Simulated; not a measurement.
## CH$_{4}$F$_{2}$Si: geometry relaxation

- system: CH$_{4}$F$_{2}$Si, SMILES C[SiH](F)F
- method: PBE0/def2-SVP, RKS

The geometry comes from this level: PBE0-D4/def2-TZVP. Figures and captions count atoms from 1; the log counts them from 0 in places.

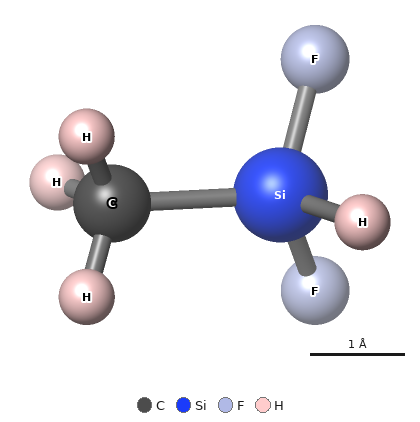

The structure as given in the input (ball-and-stick view, seen at a tilt). Bond lengths as drawn: C–H 1.09 Å, C–Si 1.84 Å, F–Si 1.59 Å and H–Si 1.48 Å.

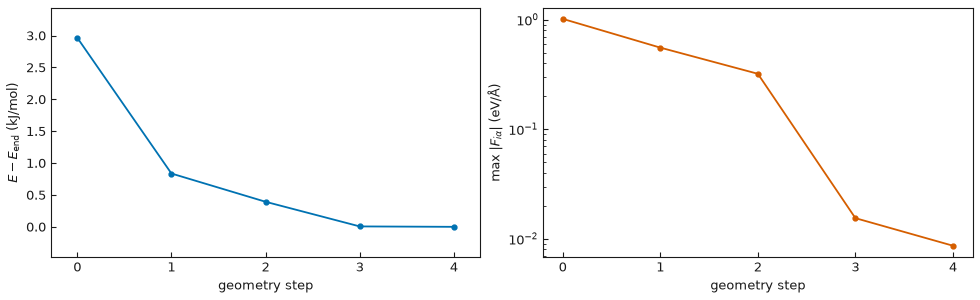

Progress of the relaxation, step by step (the first geometry is step 0 here and step 1 in the log).

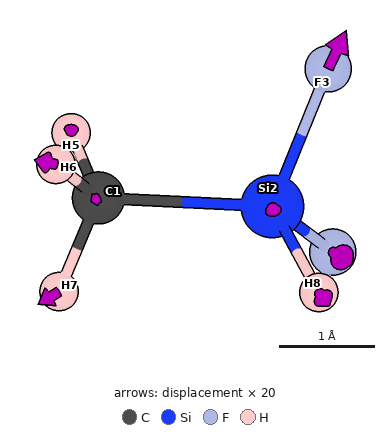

The starting structure with the displacements as pink arrows, magnified 20 times (ball-and-stick view, seen at a tilt). The two geometries are laid on each other by the best rigid fit. Over 4 geometry steps the energy falls by 2.97 kJ/mol. The largest force component goes from 1 to 0.0086 eV/Å. The largest moves after the best rigid fit, 0.023 Å, are those of F3 and F4. By element the largest moves are F 0.023 Å, H 0.014 Å, Si 0.008 Å, C 0.005 Å. Distances before and after: Si2–F3 1.591 → 1.617 Å, C1–H5 1.092 → 1.101 Å, C1–Si2 1.840 → 1.846 Å, Si2–H8 1.477 → 1.482 Å. (Atoms are counted from 1 in the order of the input.)

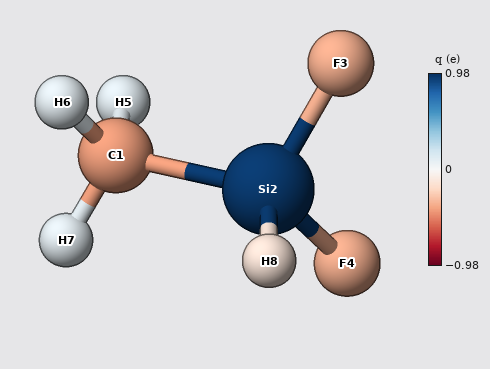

Mulliken charges, as the colour of each atom (ball-and-stick view, seen at a tilt; atoms are numbered from 1 in the order of the input). By element: C −0.40, Si +0.93, F −0.35 and H −0.12 to +0.10 e.

The input that produced these results follows, with the program's output.

**Input file**
```yaml
crystal:
  periodic: [false, false, false]
  atoms:
    - {symbol: C, position_ang: [-0.387100, 0.881700, -0.174700]}
    - {symbol: Si, position_ang: [0.329300, -0.775200, 0.180600]}
    - {symbol: F, position_ang: [1.916300, -0.678300, 0.226700]}
    - {symbol: F, position_ang: [-0.035400, -1.783900, -0.994000]}
    - {symbol: H, position_ang: [-0.013400, 1.269000, -1.125400]}
    - {symbol: H, position_ang: [-0.122700, 1.591000, 0.613300]}
    - {symbol: H, position_ang: [-1.476800, 0.824400, -0.231400]}
    - {symbol: H, position_ang: [-0.118100, -1.385700, 1.449000]}
basis:
  gaussian: {orbitals: def2-SVP}
hamiltonian: {xc: {name: PBE0}}
total_charge: 0
relax: {}
```

Launch command:
```bash
dft run molecule.yaml --threads 1 --pin off --max-ram 3480MiB --events-out events.jsonl --progress --plain --runs-dir runs
```

**What the program printed**
```
The last accepted step is kept in runs//last_step.txt (removed where the run ends without a failure and the disk answers)
Functional definition: PBE0
  name "PBE0"
  parameter a = 0.25
  parameter kappa = 0.804
  parameter beta = 0.06672455060314922
  exchange = (1 - a)*pbe_x(kappa = kappa, mu = beta*pi^2/3) + a*exact_x
  correlation = pbe_c(beta = beta)
823 factors; integrals over basis functions are off by at most 4.4e-4 eV
mean field evaluation 1: about -14394.4961 eV, gradient 5.2e1 eV
mean field evaluation 2: about -14392.6770 eV, gradient 6.1e1 eV
mean field evaluation 4: about -14399.7325 eV, gradient 1.6e0 eV
mean field evaluation 8: about -14399.7453 eV, gradient 2.1e-2 eV
mean field -14399.74529542 eV, -529.1808791088 hartree, gradient 1.3e-5 eV, S^2 0.000000; 0 other end points of the search recorded, 0 dependent functions left out
the calculation of the forces begins
reference -14399.74531861 eV, -529.1808799611 hartree; 21, 21 occupied and 59, 59 virtual orbitals, 823 factors
relax step   1: F+E_penalty+E_count = -14399.74529542 eV  Δ(F+E_penalty+E_count) = +0.000e0 eV  max|allowed force component| = 1.018e0 eV/Å  Δτ_max = 0.0000 Å  (24 SCF iters, accepted)
these checks for a lower state are left out or cut short: starts, cluster_reference, orbital_swaps, neighbouring_geometries, increment
823 factors; integrals over basis functions are off by at most 4.5e-4 eV
mean field evaluation 16: about -14399.7578 eV, gradient 1.2e0 eV
mean field -14399.76736481 eV, -529.1816901437 hartree, gradient 5.4e-6 eV, S^2 0.000000; 0 other end points of the search recorded, 0 dependent functions left out
the calculation of the forces begins
reference -14399.76738797 eV, -529.1816909950 hartree; 21, 21 occupied and 59, 59 virtual orbitals, 823 factors
relax step   2: F+E_penalty+E_count = -14399.76736481 eV  Δ(F+E_penalty+E_count) = -2.207e-2 eV  max|allowed force component| = 5.559e-1 eV/Å  Δτ_max = 0.0119 Å  (26 SCF iters, accepted)
these checks for a lower state are left out or cut short: starts, cluster_reference, orbital_swaps, neighbouring_geometries, increment
823 factors; integrals over basis functions are off by at most 4.6e-4 eV
mean field -14399.77195957 eV, -529.1818589983 hartree, gradient 5.4e-6 eV, S^2 0.000000; 0 other end points of the search recorded, 0 dependent functions left out
the calculation of the forces begins
reference -14399.77198264 eV, -529.1818598460 hartree; 21, 21 occupied and 59, 59 virtual orbitals, 823 factors
relax step   3: F+E_penalty+E_count = -14399.77195957 eV  Δ(F+E_penalty+E_count) = -4.595e-3 eV  max|allowed force component| = 3.208e-1 eV/Å  Δτ_max = 0.0260 Å  (27 SCF iters, accepted)
these checks for a lower state are left out or cut short: starts, cluster_reference, orbital_swaps, neighbouring_geometries, increment
823 factors; integrals over basis functions are off by at most 4.6e-4 eV
mean field evaluation 32: about -14399.7760 eV, gradient 6.8e-2 eV
mean field -14399.77596647 eV, -529.1820062489 hartree, gradient 5.4e-6 eV, S^2 0.000000; 0 other end points of the search recorded, 0 dependent functions left out
the calculation of the forces begins
reference -14399.77598956 eV, -529.1820070976 hartree; 21, 21 occupied and 59, 59 virtual orbitals, 823 factors
relax step   4: F+E_penalty+E_count = -14399.77596647 eV  Δ(F+E_penalty+E_count) = -4.007e-3 eV  max|allowed force component| = 1.544e-2 eV/Å  Δτ_max = 0.0216 Å  (27 SCF iters, accepted)
these checks for a lower state are left out or cut short: starts, cluster_reference, orbital_swaps, neighbouring_geometries, increment
823 factors; integrals over basis functions are off by at most 4.6e-4 eV
mean field -14399.77603321 eV, -529.1820087017 hartree, gradient 5.0e-5 eV, S^2 0.000000; 0 other end points of the search recorded, 0 dependent functions left out
the calculation of the forces begins
reference -14399.77605631 eV, -529.1820095506 hartree; 21, 21 occupied and 59, 59 virtual orbitals, 823 factors
relax step   5: F+E_penalty+E_count = -14399.77603321 eV  Δ(F+E_penalty+E_count) = -6.674e-5 eV  max|allowed force component| = 8.643e-3 eV/Å  Δτ_max = 0.0019 Å  (18 SCF iters, accepted)
823 factors; integrals over basis functions are off by at most 4.6e-4 eV
mean field -14399.77603321 eV, -529.1820087017 hartree, gradient 5.0e-5 eV, S^2 0.000000; 1 other end points of the search recorded, 0 dependent functions left out
the calculation of the forces begins
reference -14399.77605631 eV, -529.1820095506 hartree; 21, 21 occupied and 59, 59 virtual orbitals, 823 factors
Total energy: -14399.77605631 eV, -529.1820095506 hartree
Atom 0 at    -0.390505     0.885147    -0.172383 Å, force     0.000367     0.000887    -0.001402 eV/Å
Atom 1 at     0.325955    -0.777321     0.187890 Å, force    -0.000978    -0.001079     0.002510 eV/Å
Atom 2 at     1.939401    -0.678451     0.226015 Å, force     0.007127     0.004701     0.005883 eV/Å
Atom 3 at    -0.039162    -1.799167    -1.010842 Å, force    -0.008643    -0.004221    -0.003925 eV/Å
Atom 4 at    -0.009776     1.269739    -1.130974 Å, force    -0.000266     0.000861    -0.000277 eV/Å
Atom 5 at    -0.124519     1.603838     0.617950 Å, force     0.000959     0.000303     0.000398 eV/Å
Atom 6 at    -1.488353     0.831542    -0.233587 Å, force    -0.000646    -0.000621    -0.000671 eV/Å
Atom 7 at    -0.120943    -1.392327     1.460031 Å, force     0.002081    -0.000831    -0.002517 eV/Å
Dipole moment:    -0.290990     0.338321     0.158934 e Å
```

**Trajectory as extended XYZ (Å, eV, eV/Å), 5 frames, from step=1 to step=5**
```
8
Properties=species:S:1:pos:R:3:forces:R:3 step=1 energy=-14399.74530
C    -0.3871    0.8817   -0.1747    0.0530  -0.1475   0.0487
Si    0.3293   -0.7752    0.1806   -0.6677   0.4502   0.6584
F     1.9163   -0.6783    0.2267    1.0178   0.0721   0.0198
F    -0.0354   -1.7839   -0.9940   -0.2332  -0.6361  -0.7617
H    -0.0134    1.2690   -1.1254    0.0989   0.1035  -0.2519
H    -0.1227    1.5910    0.6133    0.0646   0.1941   0.1991
H    -1.4768    0.8244   -0.2314   -0.2851  -0.0039  -0.0187
H    -0.1181   -1.3857    1.4490   -0.0483  -0.0323   0.1063
8
Properties=species:S:1:pos:R:3:forces:R:3 step=2 energy=-14399.76736
C    -0.3884    0.8826   -0.1735    0.0110  -0.0212   0.0015
Si    0.3299   -0.7780    0.1822   -0.4152   0.2754   0.4136
F     1.9282   -0.6786    0.2266    0.5559   0.0317   0.0066
F    -0.0372   -1.7920   -1.0025   -0.1193  -0.3505  -0.4152
H    -0.0118    1.2711   -1.1297    0.0236   0.0291  -0.0640
H    -0.1229    1.5976    0.6175    0.0171   0.0489   0.0494
H    -1.4842    0.8269   -0.2318   -0.0713  -0.0013  -0.0058
H    -0.1216   -1.3866    1.4555   -0.0019  -0.0120   0.0139
8
Properties=species:S:1:pos:R:3:forces:R:3 step=3 energy=-14399.77196
C    -0.3887    0.8880   -0.1778   -0.0837  -0.0002   0.1341
Si    0.3163   -0.7739    0.2001    0.2515  -0.0896  -0.3208
F     1.9328   -0.6779    0.2242   -0.0474   0.0255   0.0622
F    -0.0371   -1.7938   -1.0072   -0.0544   0.0215   0.0579
H    -0.0091    1.2739   -1.1358    0.0257  -0.0425  -0.0026
H    -0.1233    1.6043    0.6149   -0.0118   0.0283  -0.0118
H    -1.4867    0.8323   -0.2364   -0.0082   0.0304  -0.0096
H    -0.1121   -1.4100    1.4620   -0.0717   0.0265   0.0906
8
Properties=species:S:1:pos:R:3:forces:R:3 step=4 energy=-14399.77597
C    -0.3910    0.8853   -0.1718    0.0001  -0.0033   0.0028
Si    0.3263   -0.7770    0.1872    0.0030  -0.0131   0.0071
F     1.9400   -0.6799    0.2255   -0.0027   0.0112   0.0048
F    -0.0379   -1.8002   -1.0110   -0.0105   0.0068   0.0000
H    -0.0096    1.2684   -1.1301    0.0012   0.0150  -0.0154
H    -0.1255    1.6046    0.6182    0.0071  -0.0027   0.0005
H    -1.4889    0.8326   -0.2329    0.0002  -0.0066  -0.0039
H    -0.1214   -1.3907    1.4592    0.0016  -0.0072   0.0041
8
Properties=species:S:1:pos:R:3:forces:R:3 step=5 energy=-14399.77603
C    -0.3905    0.8851   -0.1724    0.0004   0.0009  -0.0014
Si    0.3260   -0.7773    0.1879   -0.0010  -0.0011   0.0025
F     1.9394   -0.6785    0.2260    0.0071   0.0047   0.0059
F    -0.0392   -1.7992   -1.0108   -0.0086  -0.0042  -0.0039
H    -0.0098    1.2697   -1.1310   -0.0003   0.0009  -0.0003
H    -0.1245    1.6038    0.6179    0.0010   0.0003   0.0004
H    -1.4884    0.8315   -0.2336   -0.0006  -0.0006  -0.0007
H    -0.1209   -1.3923    1.4600    0.0021  -0.0008  -0.0025
```

**Key numbers**

```csv
quantity,value
outcome,converged
total energy,−529.182010 hartree
basis functions,80
largest force,0.010 eV/Å
SCF solution under orbital rotations,stable
dipole moment,2.28 D
hardware,"1 thread of Arm Neoverse V1, 24 GiB of memory available, shared host"
wall time,16 s
peak memory,0.15 GiB
```
